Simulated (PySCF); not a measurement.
## Run report: C4H3F5O, NMR shielding calculation

C4H3F5O, computed with GIAO KT2/pcSseg-1 NMR shielding, non-relativistic, gas phase (PySCF 2.14.0).

The geometry comes from this level: GFN2-xTB. It belongs to a series of runs on one base structure; here: KT2/pcSseg-1; grid level 3. Figures and captions count atoms from 1; the log counts them from 0 in places.

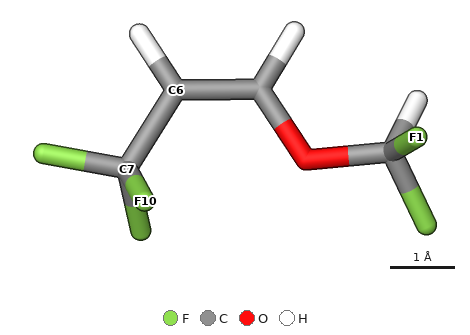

Fig. 1: The input geometry (stick view, seen at a tilt; atoms are numbered from 1 in the order of the input). Bond lengths as drawn: C–C 1.33 to 1.50 Å, C–F 1.33 to 1.35 Å, C–H 1.08 to 1.11 Å and C–O 1.36 Å.

### Input
```
{"job": {"kind": "nmr", "xc": "KT2", "basis": "pcSseg-1", "pop": false, "grid": 3}, "charge": 0, "multiplicity": 1}
F     -2.641813     1.224163     0.089094
C     -2.197064     0.006669    -0.294002
F     -2.714448    -0.229763    -1.499188
O     -0.841199    -0.000633    -0.396137
C     -0.121303    -0.318976     0.708604
C      1.202618    -0.232201     0.734450
C      1.997256     0.242777    -0.445790
F      1.824673    -0.525943    -1.531394
F      3.311108     0.234745    -0.177958
F      1.689307     1.495038    -0.810657
H     -2.600435    -0.734056     0.425209
H     -0.681687    -0.659517     1.572323
H      1.768600    -0.501817     1.607718
```

The first line tells a small driver script what to run in PySCF; the rest is the geometry in Å.

Hardware: 1 CPU thread, shared host.

Command:
```bash
OMP_NUM_THREADS=1 python <driver script> task.json out
```

### Output
```
coarse grid: 12720 points
cycle   1  E = -738.1936423987  dE =  1.805e+00  |g| = 1.460e+00  |ddm| = 3.219e+00
cycle   2  E = -737.4328650114  dE =  7.608e-01  |g| = 2.647e+00  |ddm| = 2.474e+00
cycle   3  E = -738.5206377170  dE = -1.088e+00  |g| = 1.440e-01  |ddm| = 1.737e+00
cycle   4  E = -738.5224585411  dE = -1.821e-03  |g| = 1.153e-01  |ddm| = 2.174e-01
cycle   5  E = -738.5253352350  dE = -2.877e-03  |g| = 4.813e-02  |ddm| = 1.252e-01
cycle   6  E = -738.5259124900  dE = -5.773e-04  |g| = 1.101e-02  |ddm| = 4.677e-02
cycle   7  E = -738.5259363645  dE = -2.387e-05  |g| = 3.061e-03  |ddm| = 9.408e-03
cycle   8  E = -738.5259378111  dE = -1.447e-06  |g| = 8.994e-04  |ddm| = 2.191e-03
final grid: 171288 points
cycle   9  E = -738.7868463246  dE = -2.164e-04  |g| = 5.416e-02  |ddm| = 7.077e-02
cycle  10  E = -738.7858255222  dE =  1.021e-03  |g| = 9.735e-02  |ddm| = 8.645e-02
cycle  11  E = -738.7872753715  dE = -1.450e-03  |g| = 5.705e-03  |ddm| = 5.874e-02
cycle  12  E = -738.7872815912  dE = -6.220e-06  |g| = 1.231e-03  |ddm| = 5.028e-03
cycle  13  E = -738.7872818113  dE = -2.200e-07  |g| = 6.385e-04  |ddm| = 1.353e-03
cycle  14  E = -738.7872819160  dE = -1.047e-07  |g| = 1.435e-04  |ddm| = 6.456e-04
cycle  15  E = -738.7872819205  dE = -4.538e-09  |g| = 3.228e-05  |ddm| = 1.235e-04
cycle  16  E = -738.7872819207  dE = -1.926e-10  |g| = 7.218e-06  |ddm| = 2.926e-05
```

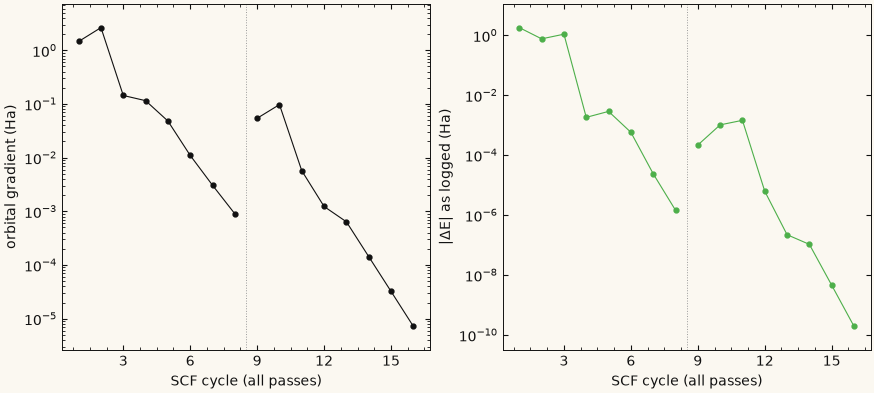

Fig. 2: Convergence of the self-consistent field: orbital gradient and size of the energy change against the SCF cycle. The dotted line marks the change from a coarse to the final integration grid. The first 8 cycles use a coarse grid, the final grid takes over at cycle 9, and the field converges after 16 cycles in all.

```
converged SCF energy = -738.7872819207

GIAO shielding tensors (ppm)
atom      isotropic    diamagn.    paramagn.     s11        s22        s33       span
  0 F      236.494     472.228    -235.734    150.589    234.954    323.937    173.348
  1 C       59.824     236.810    -176.985     44.154     62.691     72.629     28.475
  2 F      256.609     469.958    -213.349    173.066    271.331    325.431    152.365
  3 O      133.221     403.965    -270.744     80.516     97.680    221.467    140.951
  4 C       42.442     254.067    -211.624    -39.687     62.074    104.940    144.627
  5 C       82.883     259.241    -176.357      0.768    111.498    136.384    135.617
  6 C       54.673     241.633    -186.960     47.046     57.578     59.394     12.348
  7 F      222.530     477.141    -254.611    153.823    200.644    313.123    159.300
  8 F      234.165     471.449    -237.284    168.087    200.141    334.266    166.179
  9 F      224.158     477.387    -253.229    156.684    201.859    313.932    157.248
 10 H       24.909      26.670      -1.762     22.896     23.276     28.554      5.658
 11 H       25.189      31.020      -5.832     22.750     25.395     27.421      4.672
 12 H       26.479      30.448      -3.969     24.346     26.773     28.317      3.971
```

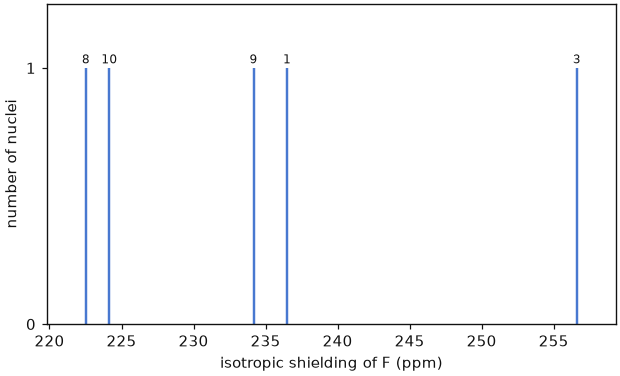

Fig. 3: Isotropic shieldings of the fluorine nuclei in this fixed geometry, labelled by atom number; shielding grows to the right, so chemical shift grows to the left. The least shielded is F8 (222.5 ppm), the most shielded F3 (256.6 ppm).

### Results in brief

- outcome: converged
- total energy: −738.787282 hartree
- HOMO: −7.00 eV
- LUMO: −1.87 eV
- dipole moment: 4.04 D
- isotropic shielding, F: 222.5 to 256.6 ppm
- isotropic shielding, C: 42.4 to 82.9 ppm
- isotropic shielding, O: 133.2 ppm
- isotropic shielding, H: 24.9 to 26.5 ppm
- wall time: 42 s
- peak memory: 0.69 GiB

### Notes

Settings noted for this run: KT2/pcSseg-1; grid level 3.

Hardware used: one thread of Intel Xeon Platinum 8488C. The machine was shared with other jobs.
